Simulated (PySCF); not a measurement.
**Run report: C₃H₅NO₂Si, NMR shielding calculation**

The run: NMR shielding calculation of C₃H₅NO₂Si, SMILES N#CCC(=O)O[SiH3]. Method and program: GIAO BP86/pcSseg-1 NMR shielding, non-relativistic, gas phase (PySCF 2.14.0).

The geometry comes from this level: GFN2-xTB. Figures and captions count atoms from 1; the log counts them from 0 in places.

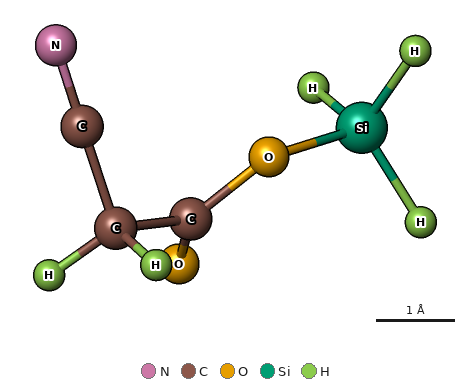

*The input geometry (ball-and-stick view, seen at a tilt).*

Bond lengths as drawn: C–C 1.44 to 1.53 Å, C–H 1.09 Å, C–N 1.14 Å, C–O 1.20 to 1.31 Å, H–Si 1.45 to 1.46 Å and O–Si 1.67 Å.

**Summary**

```json
{"quantity": "outcome", "value": "converged"}
{"quantity": "total energy", "value": "−612.031603 hartree"}
{"quantity": "HOMO", "value": "−7.20 eV"}
{"quantity": "LUMO", "value": "−1.89 eV"}
{"quantity": "dipole moment", "value": "3.08 D"}
{"quantity": "isotropic shielding, N", "value": "−36.1 ppm"}
{"quantity": "isotropic shielding, C", "value": "15.3 to 154.4 ppm"}
{"quantity": "isotropic shielding, O", "value": "−134.2 to 134.7 ppm"}
{"quantity": "isotropic shielding, Si", "value": "368.9 ppm"}
{"quantity": "isotropic shielding, H", "value": "26.5 to 28.6 ppm"}
{"quantity": "hardware", "value": "1 CPU thread, shared host"}
{"quantity": "wall time", "value": "33 s"}
{"quantity": "peak memory", "value": "0.65 GiB"}
```

**Notes**

Settings chosen away from the usual ones: BP86/pcSseg-1.

**The input**
```
{"job": {"kind": "nmr", "xc": "BP86", "basis": "pcSseg-1", "pop": false}, "charge": 0, "multiplicity": 1}
N     -2.062984     1.505639     1.806776
C     -1.937091     0.752477     0.957605
C     -1.758248    -0.186630    -0.119483
C     -0.326276    -0.101429    -0.646112
O     -0.057213     0.082068    -1.799358
O      0.567636    -0.257437     0.304084
Si     2.218582    -0.164827     0.053595
H     -1.932687    -1.197582     0.259932
H     -2.457645     0.030754    -0.929913
H      2.621337    -0.270896     1.446380
H      2.526086     1.108644    -0.581785
H      2.599700    -1.301466    -0.777746
```

The first line tells a small driver script what to run in PySCF; the rest is the geometry in Å.

Command:
```bash
OMP_NUM_THREADS=1 python <driver script> task.json out
```

**Log**
```
coarse grid: 11216 points
cycle   1  E = -611.7180979961  dE =  1.081e+00  |g| = 1.116e+00  |ddm| = 3.300e+00
cycle   2  E = -610.5008417258  dE =  1.217e+00  |g| = 2.654e+00  |ddm| = 2.980e+00
cycle   3  E = -611.8686648660  dE = -1.368e+00  |g| = 6.234e-01  |ddm| = 2.488e+00
cycle   4  E = -611.9414304009  dE = -7.277e-02  |g| = 1.875e-01  |ddm| = 4.934e-01
cycle   5  E = -611.9470347020  dE = -5.604e-03  |g| = 6.609e-02  |ddm| = 1.558e-01
cycle   6  E = -611.9477957957  dE = -7.611e-04  |g| = 3.384e-02  |ddm| = 6.544e-02
cycle   7  E = -611.9479981140  dE = -2.023e-04  |g| = 1.196e-02  |ddm| = 2.633e-02
cycle   8  E = -611.9480295590  dE = -3.144e-05  |g| = 1.624e-03  |ddm| = 8.861e-03
cycle   9  E = -611.9480301430  dE = -5.840e-07  |g| = 3.701e-04  |ddm| = 1.547e-03
final grid: 105824 points
cycle  10  E = -612.0315917962  dE = -2.671e-05  |g| = 8.055e-03  |ddm| = 2.273e-02
cycle  11  E = -612.0315502199  dE =  4.158e-05  |g| = 1.704e-02  |ddm| = 1.620e-02
cycle  12  E = -612.0316010021  dE = -5.078e-05  |g| = 3.141e-03  |ddm| = 1.208e-02
cycle  13  E = -612.0316026822  dE = -1.680e-06  |g| = 7.738e-04  |ddm| = 2.257e-03
cycle  14  E = -612.0316027545  dE = -7.224e-08  |g| = 2.048e-04  |ddm| = 5.659e-04
cycle  15  E = -612.0316027631  dE = -8.637e-09  |g| = 7.388e-05  |ddm| = 1.981e-04
cycle  16  E = -612.0316027640  dE = -8.915e-10  |g| = 3.883e-05  |ddm| = 7.058e-05
cycle  17  E = -612.0316027643  dE = -3.160e-10  |g| = 5.168e-06  |ddm| = 2.673e-05
```

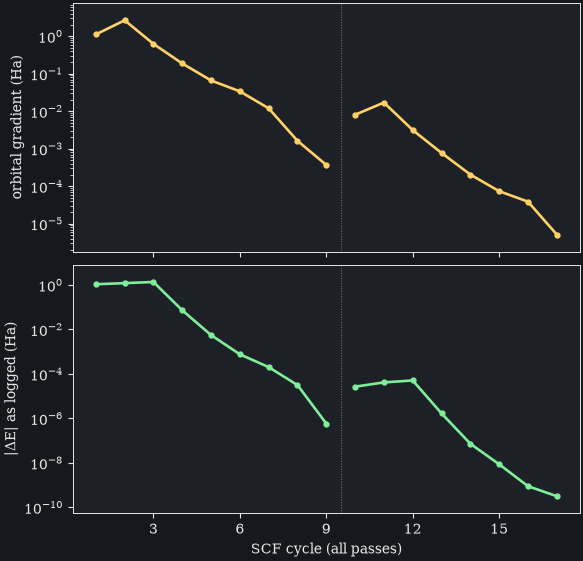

*Convergence of the self-consistent field: orbital gradient and size of the energy change against the SCF cycle. The dotted line marks the change from a coarse to the final integration grid.*

The first 9 cycles use a coarse grid, the final grid takes over at cycle 10, and the field converges after 17 cycles in all.

```
converged SCF energy = -612.0316027643

GIAO shielding tensors (ppm)
atom      isotropic    diamagn.    paramagn.     s11        s22        s33       span
  0 N      -36.121     340.903    -377.024   -200.183   -199.251    291.072    491.255
  1 C       68.134     259.809    -191.675    -44.828    -38.752    287.982    332.810
  2 C      154.416     250.142     -95.726    133.305    152.572    177.372     44.067
  3 C       15.291     250.712    -235.421    -78.505     58.166     66.212    144.717
  4 O     -134.231     402.667    -536.898   -384.810   -249.865    231.981    616.791
  5 O      134.700     402.383    -267.683     -6.877    191.765    219.212    226.090
  6 Si     368.906     881.686    -512.780    338.729    340.098    427.893     89.164
  7 H       28.253      27.662       0.590     25.818     26.945     31.995      6.177
  8 H       28.601      26.827       1.774     24.433     27.959     33.411      8.978
  9 H       26.952      30.231      -3.279     23.452     26.039     31.365      7.914
 10 H       26.490      30.105      -3.615     23.372     25.112     30.987      7.615
 11 H       26.605      29.622      -3.018     23.324     25.001     31.489      8.165
```

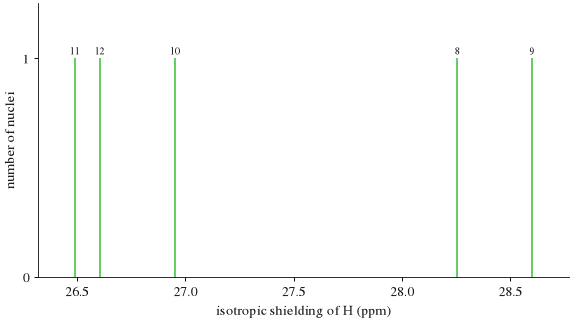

*Isotropic shieldings of the hydrogen nuclei in this fixed geometry, labelled by atom number; shielding grows to the right, so chemical shift grows to the left.*

The least shielded is H11 (26.5 ppm), the most shielded H9 (28.6 ppm).

Hardware used: one thread of Arm Neoverse N1. The machine was shared with other jobs.
